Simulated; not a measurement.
**YAl2F: single-point calculation**

System: YAl2F (Cmcm, 8 atoms in the cell).
Method: DFT PBE, scalar-relativistic, plane waves, PAW, no spin polarisation.

The structure was made by a generator, so it may or may not be a known phase. Figures and captions count atoms from 1; the log counts them from 0 in places.

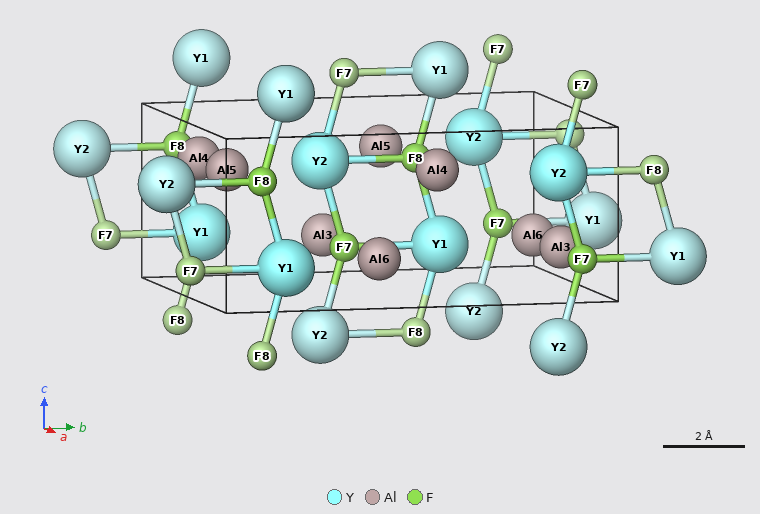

Figure 1. The structure (ball-and-stick view of the cell 2 times as large as that of the calculation, set on its symmetry axes, seen slightly off an axis; neighbours outside the cell are drawn fainter; atoms are numbered from 1 in the order of the input). An atom can appear more than once, as a periodic image.

## Input
```yaml
crystal:
  lattice:
    - [0.0, 0.0, 4.3337759645]
    - [4.0562559683, -5.0118027907, 0.0]
    - [4.0562559683, 5.0118027907, 0.0]
  atoms:
    - { symbol: "Y", position: [0.25, 0.8477384662, 0.1522615338] }
    - { symbol: "Y", position: [0.75, 0.1522615338, 0.8477384662] }
    - { symbol: Al, position: [0.25, 0.7394570422, 0.5914561429] }
    - { symbol: Al, position: [0.75, 0.2605429578, 0.4085438571] }
    - { symbol: Al, position: [0.75, 0.5914561429, 0.7394570422] }
    - { symbol: Al, position: [0.25, 0.4085438571, 0.2605429578] }
    - { symbol: F, position: [0.25, 0.0913305565, 0.9086694435] }
    - { symbol: F, position: [0.75, 0.9086694435, 0.0913305565] }
basis:
  ecutwfc: 420
kpoints:
  mp_grid: { grid: [6, 4, 4] }
hamiltonian:
  xc: pbe
scf:
  occupations: { method: gaussian, width: 0.2 }
  lower_state_search: "off"
output:
  forces: true
  stress: true
  eigenvalues: true
```

Launch command:
```bash
dft run input.yaml --threads 1 --pin off --max-ram 2560MiB --backend cpu --events-out ev --progress --plain --runs-dir out
```

## What the program printed
```
Engine: dft, aarch64-unknown-linux-gnu
Pseudopotentials: kind: paw
Pseudopotential: Y, paw, valence charge 11, recommended cutoff 420 eV (normal), Y.paw
Pseudopotential: Al, paw, valence charge 3, recommended cutoff 420 eV (normal), Al.paw
Pseudopotential: F, paw, valence charge 7, recommended cutoff 420 eV (normal), F.paw
Functional definition: PBE
  parameter kappa = 0.804
  parameter beta = 0.06672455060314922
  exchange = pbe_x(kappa = kappa, mu = beta*pi^2/3)
  correlation = pbe_c(beta = beta)
Crystal: 8 atoms, lattice volume = 176.204 Å³
Basis set: ecut = 420 eV, 3415 PW (Γ), exchange–correlation on 60×90×90 points (8 copies of the dense FFT grid, shifted against one another)
Bands: 32, of which v1, the nominal top of the filled ones, is band 24 counted from 1 (23 counted from 0)
Symmetry: 8 space group operations
Space group: Cmcm (ITA 63), of the structure as read, at distance tolerance 5.6e-5 Å
k-points: 28 of 96
Non-local potential: Y, projectors of the file, l = 0: 3, l = 1: 2, l = 2: 2, l = 3: 1
Non-local potential: Al, projectors of the file, l = 0: 2, l = 1: 2, l = 2: 1
Non-local potential: F, projectors of the file, l = 0: 2, l = 1: 2, l = 2: 1
PAW form: soft (Blöchl's): semilocal exchange-correlation on the pseudo side does not see the compensation charge
PAW one-centre angular grid: Y, 590 points (default); XC on 64 Gauss nodes
PAW one-centre angular grid: Al, 110 points (default); XC on 64 Gauss nodes
PAW one-centre angular grid: F, 110 points (default); XC on 64 Gauss nodes
Initial density: superposition of atomic densities (neutral atoms: chi_scale 0, normalization atom), corrected by the library's trained network
Initial wavefunctions: pseudopotential atomic-orbital guess
Functional: x = pbe(κ = 0.804, μ = 0.2195149727645171), c = pbe(β = 0.06672455060314922)
SCF iter   1: F=—  HF=-11466.969665 eV  |F-HF|=—  |Δ(HF+E_count)|=         —  Δρ=3.22e-3  dr2=5.80e-2  ethr=1.77e-3  ⟨swp⟩=6.1  Hψ=3891  notcnv=0
preconditioner: auto → Kerker (q_TF=auto, 2.197 Å⁻¹)  [metal: Δε(μ)=0.045 eV  Ē_g=6.698 eV  σ=0.200 eV  W_gap=0.13  n_scr=34 (ndim 8)  ℏωp=14.8 eV  f_vac=0.000  D(μ)=3.75/eV (n_scr^D=22)]
SCF iter   2: F=—  HF=-11466.964873 eV  |F-HF|=—  |Δ(HF+E_count)|=   4.79e-3  Δρ=1.96e-3  dr2=2.42e-2  ethr=1.21e-4  ⟨swp⟩=1.0  Hψ=1120  notcnv=0
SCF iter   3: F=—  HF=-11466.961232 eV  |F-HF|=—  |Δ(HF+E_count)|=   3.64e-3  Δρ=5.73e-4  dr2=9.71e-4  ethr=5.05e-5  ⟨swp⟩=2.0  Hψ=1044  notcnv=0
SCF iter   4: F=—  HF=-11466.961129 eV  |F-HF|=—  |Δ(HF+E_count)|=   1.03e-4  Δρ=4.83e-4  dr2=3.07e-4  ethr=2.02e-6  ⟨swp⟩=2.1  Hψ=1352  notcnv=0
SCF iter   5: F=—  HF=-11466.961083 eV  |F-HF|=—  |Δ(HF+E_count)|=   4.66e-5  Δρ=1.20e-4  dr2=5.64e-5  ethr=6.40e-7  ⟨swp⟩=2.0  Hψ=1256  notcnv=0
SCF iter   6: F=—  HF=-11466.960966 eV  |F-HF|=—  |Δ(HF+E_count)|=   1.16e-4  Δρ=4.31e-5  dr2=4.43e-6  ethr=1.17e-7  ⟨swp⟩=2.0  Hψ=1271  notcnv=0
SCF iter   7: F=—  HF=-11466.960967 eV  |F-HF|=—  |Δ(HF+E_count)|=   9.53e-7  Δρ=9.13e-6  dr2=3.19e-7  ethr=9.23e-9  ⟨swp⟩=2.0  Hψ=1209  notcnv=0
SCF iter   8: F=-11466.960967 eV  HF=-11466.960967 eV  |F-HF|=1.82e-12  |Δ(HF+E_count)|=   9.36e-8  Δρ=2.65e-6  dr2=3.06e-8  ethr=2.08e-10  ⟨swp⟩=9.2  Hψ=3728  notcnv=0
SCF 1 converged in 8 iterations: F = -11466.960967 eV  dr2 = 3.06e-8
  greatest PAW one-centre occupation: 0.993 electrons in one spin orbital (limit 2), on the Y atom at site 1 (counted from 0), in its partial waves of l = 0
```

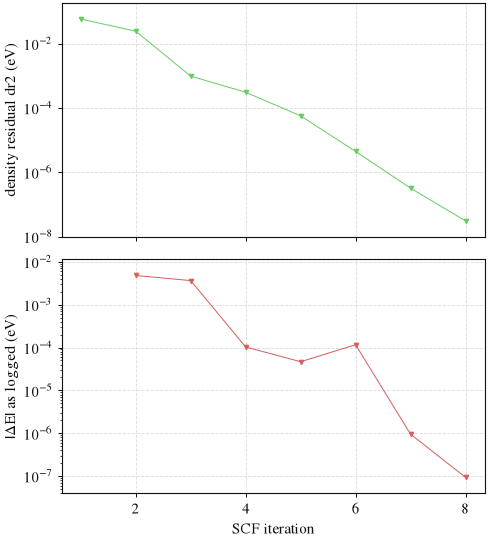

Figure 2. Convergence of the self-consistent field: density residual dr2 and size of the energy change against the SCF iteration. The residual falls at every step.

```
SCF converged after 8 iterations
Free energy (F): -11466.960967 eV
Harris-Foulkes:  -11466.960967 eV  (|F-HF|=1.82e-12)
Internal energy: -11466.884645 eV  (E = F + TS)
E sigma→0 (E₀):  -11466.922806 eV
Entropy (-TS):   -0.076322 eV (-9.540 meV/atom)
Fermi energy:    6.679080 eV
--- Per-component energies (eV) ---
  E_band       = -384.944493
  E_kinetic    = 1104.098661
  E_local      = -3829.601439  (includes V_loc(G=0)·N_el)
  E_nonlocal   = 289.873791
  E_hartree    = 1507.732457
  E_xc         = -659.961629
  E_vxc        = -711.428506  (∫ρ·V_xc dr)
  E_paw        = -7921.333092  (= ΣΔE_a)
  E_vpaw       = -253.359452  (= ΣTr[D̂ρ^β])
  E_aug_tail   = 0.004143  (compensation charges beyond the density's cutoff)
  E_ewald      = -1957.697539
  E_smearing   = -0.076322  (= −TS)
  E_closure    = 0.000000  (closes the sum)
  Σ components = -11466.960967   (vs F -11466.960967, Δ=0.00e0)
--- Forces (eV/Å), atoms counted from 1 ---
  atom   1  Y     -0.00000000    -0.04086705     0.00000000
  atom   2  Y      0.00000000     0.04086705     0.00000000
  atom   3  Al     0.03945750     0.05318414     0.00000000
  atom   4  Al    -0.03945750    -0.05318414     0.00000000
  atom   5  Al     0.03945750    -0.05318414    -0.00000000
  atom   6  Al    -0.03945750     0.05318414     0.00000000
  atom   7  F     -0.00000000    -0.02158457     0.00000000
  atom   8  F      0.00000000     0.02158457     0.00000000
  max |Σ_I F_I| component: 3.47e-17 eV/Å
--- Stress (GPa, compression-positive) ---
        0.069531      -0.000000      -0.000000
       -0.000000      -0.147016       0.000000
       -0.000000       0.000000       0.142419
  P = ⅓ Tr σ = 0.0216 GPa (0.216 kbar)
--- Band table (eV; the first three rows and the last of 28) ---
  k-point 0: bands = ["-37.1145", "-37.0929", "-19.8953", "-19.4872", "-17.3209", "-17.2382", "-16.9971", "-16.9914", "-16.9744", "-16.7949", "-1.6349", "-1.5517", "-1.5105", "-0.9781", "-0.8824", "-0.8500", "-0.6644", "2.0702", "3.3334", "4.3351", "4.3396", "6.0127", "6.0985", "7.0436", "7.4045", "7.9071", "8.3965", "8.4427", "8.7976", "8.8080", "9.1747", "9.2369"]
  k-point 1: bands = ["-37.1144", "-37.0930", "-19.8956", "-19.4872", "-17.3205", "-17.2387", "-16.9983", "-16.9936", "-16.9716", "-16.7941", "-1.6815", "-1.5943", "-1.5526", "-0.9284", "-0.8444", "-0.6641", "-0.5794", "1.5701", "3.1250", "4.3145", "5.0122", "5.9333", "6.0897", "7.2813", "7.6769", "7.8846", "8.0823", "8.3950", "8.6217", "8.6548", "9.0720", "9.3672"]
  k-point 2: bands = ["-37.1143", "-37.0931", "-19.8959", "-19.4872", "-17.3200", "-17.2391", "-17.0006", "-16.9941", "-16.9695", "-16.7933", "-1.7456", "-1.6106", "-1.5533", "-0.9172", "-0.8384", "-0.6638", "-0.1706", "1.0212", "3.0281", "4.2161", "5.4355", "5.8088", "6.9889", "7.0937", "7.6143", "7.7185", "8.1243", "8.3433", "8.4772", "8.5467", "8.9565", "9.1152"]
  k-point 27: bands = ["-37.0968", "-37.0968", "-20.2498", "-20.2498", "-17.0680", "-17.0680", "-16.9750", "-16.9750", "-16.2733", "-16.2733", "-2.0080", "-2.0080", "-1.3177", "-1.3177", "-1.0228", "-1.0228", "1.0887", "1.0887", "3.3768", "3.3768", "4.3241", "4.3241", "6.3631", "6.3631", "6.4862", "6.4862", "8.3365", "8.3365", "8.6206", "8.6206", "8.9668", "8.9668"]
```

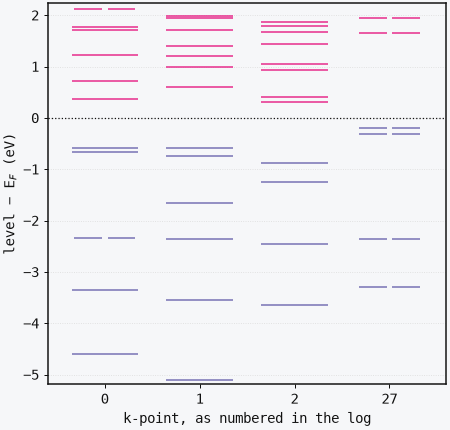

Figure 3. Kohn–Sham levels near the Fermi level (dotted) at the few k-points that the log prints; levels within 0.02 eV of each other stand side by side. The system is metallic on the full mesh.

## Results in brief

```json
{"quantity": "outcome", "value": "converged"}
{"quantity": "space group (tolerance 0.01 Å)", "value": "Cmcm (63)"}
{"quantity": "electrons treated", "value": "48"}
{"quantity": "free energy", "value": "−11466.9610 eV"}
{"quantity": "Fermi energy", "value": "6.679 eV"}
{"quantity": "gap on the k-point mesh", "value": "none (metallic)"}
{"quantity": "pressure", "value": "0.02 GPa"}
{"quantity": "largest force (length of the vector)", "value": "0.066 eV/Å"}
{"quantity": "hardware", "value": "1 thread of Arm Neoverse V1, 24 GiB of memory available, shared host"}
{"quantity": "wall time", "value": "10 s"}
{"quantity": "peak memory", "value": "0.44 GiB"}
```
